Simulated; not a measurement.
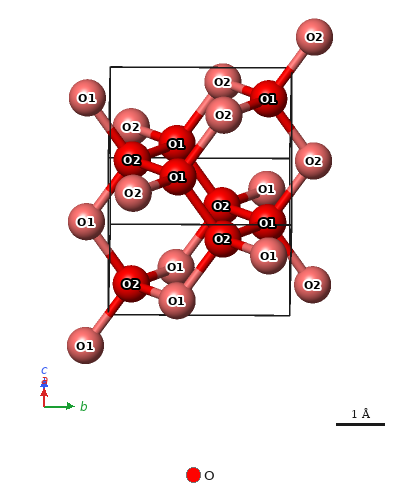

The structure as given in the input (ball-and-stick view of the cell 4 times as large as that of the calculation, set on its symmetry axes, seen at an oblique angle; neighbours outside the cell are drawn fainter; atoms are numbered from 1 in the order of the input). An atom can appear more than once, as a periodic image. Near neighbours in the periodic cell (some may lie outside the picture): O has 4 O at 1.65 Å.

## Single-point calculation of O

- system: O (2 atoms in the cell)
- method: DFT, PBEsol, all-electron LAPW

The run did not end well. Figures and captions count atoms from 1; the log counts them from 0 in places.

Input file
```yaml
crystal:
  lattice:
    - [0.0, 1.9078714833, 1.9078714833]
    - [1.9078714833, 0.0, 1.9078714833]
    - [1.9078714833, 1.9078714833, 0.0]
  atoms:
    - { symbol: O, position: [-0.125, -0.125, -0.125] }
    - { symbol: O, position: [0.125, 0.125, 0.125] }
  symmetry: { detect: false }
kpoints:
  mp_grid: { grid: [14, 14, 14] }
scf:
  occupations: { method: fermi_dirac, width: 0.08 }
  mixing: { algorithm: anderson, beta: 0.7 }
hamiltonian:
  xc: pbesol
  pseudopotentials: { kind: all_electron, lapw: { basis_error: 0.001 } }
output:
  forces: true
  stress: true
  eigenvalues: true
  populations: true
accuracy: high
```

Launched with:
```bash
dft run input.yaml --threads 1 --pin off --max-ram 2048MiB --backend cpu --events-out ev --progress --plain --runs-dir out
```

What the program printed
```
O: projections on atomic orbitals take those of the free atom 1s2 2s2 2p4, of charge +0.00 (hamiltonian.pseudopotentials.projection_atoms)
LAPW: plane waves up to 11.367 Å⁻¹, error target 1.0e-3 eV per atom; small_component_spin mean_spin; O in spheres of 0.826 Å, 8 of its electrons in bands, Dirac shells [] (how accurate: hamiltonian.pseudopotentials.lapw.basis_error, Limitations)
Engine: dft, aarch64-unknown-linux-gnu
Pseudopotentials: kind: all_electron
Pseudopotential: O, LAPW, valence charge 8, lapw/all_electron/scalar/gaussian/O, Koelling and Harmon's equation, gaussian nucleus
Functional definition: PBEsol
  exchange = pbesol_x
  correlation = pbesol_c
Crystal: 2 atoms, lattice volume = 13.889 Å³
Basis set: ecut = 492.2457211764798 eV, 331 PW (Γ), exchange–correlation at level 2
Bands: 12, of which v1, the nominal top of the filled ones, is band 8 counted from 1 (7 counted from 0)
Symmetry: 1 space group operations
k-points: 1376 of 2744 (time reversal used)
Non-local potential: O, projectors of the file, none
Initial density: superposition of atomic densities (chi_scale 0.1, normalization cell)
Initial wavefunctions: plane waves of lowest kinetic energy (no species holds an atomic orbital)
Functional: x = pbesol(κ = 0.804, μ = 0.12345679012345678), c = pbesol(β = 0.046)
iter 1 solved again at ethr=5.72e-4 eV; its pass at ethr=1.00e-1 eV (dr2=9.16e-2 eV) is discarded
SCF iter   1: F=—  HF=-4073.162175 eV  |F-HF|=—  |Δ(HF+E_count)|=         —  Δρ=2.85e-2  dr2=9.16e-2  ethr=5.72e-4  ⟨swp⟩=2.0  Hψ=115110  notcnv=0
preconditioner: auto → none  [metal: Δε(μ)=0.013 eV  Ē_g=19.085 eV  σ=0.080 eV  W_gap=0.04  n_scr=0 (ndim 8)  ℏωp=34.5 eV  f_vac=0.000  D(μ)=1.47/eV (n_scr^D=14)]
iter 2 solved again at ethr=1.22e-6 eV; its pass at ethr=5.72e-4 eV (dr2=1.95e-4 eV) is discarded
SCF iter   2: F=—  HF=-4073.095215 eV  |F-HF|=—  |Δ(HF+E_count)|=   6.70e-2  Δρ=2.26e-3  dr2=1.94e-4  ethr=1.22e-6  ⟨swp⟩=2.9  Hψ=90570  notcnv=0  κ⁻¹=1.0e0(r=1)
SCF iter   3: F=—  HF=-4073.091723 eV  |F-HF|=—  |Δ(HF+E_count)|=         —  Δρ=1.29e-3  dr2=2.00e-4  ethr=1.21e-6  ⟨swp⟩=3.0  Hψ=55591  notcnv=0  κ⁻¹=1.0e0(r=1)
the basis was enlarged: its passes take 22.0 MiB over the memory plan, 1 of 1 planned eigensolver slots
SCF iter   4: F=—  HF=-4073.091681 eV  |F-HF|=—  |Δ(HF+E_count)|=   4.25e-5  Δρ=3.01e-4  dr2=1.09e-5  ethr=1.21e-6  ⟨swp⟩=2.0  Hψ=47402  notcnv=0  κ⁻¹=3.4e-4(r=2)
```

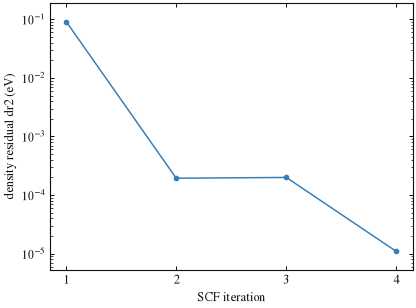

Convergence of the self-consistent field: density residual dr2 against the SCF iteration. The run ended after 4 iterations.

What the run reported

```csv
quantity,value
outcome,stopped at the time limit
space group (tolerance 0.01 Å),Fd-3m (227)
hardware,"1 thread of Arm Neoverse V2, 112 GiB of memory available, shared host"
wall time,2.2 min
peak memory,1.2 GiB
```

Settings chosen away from the usual ones: crystal.symmetry = {"detect": false}, scf.mixing.algorithm = "anderson", scf.mixing.beta = 0.7, accuracy = "high". The run was cut off by its time limit, so the output is incomplete.
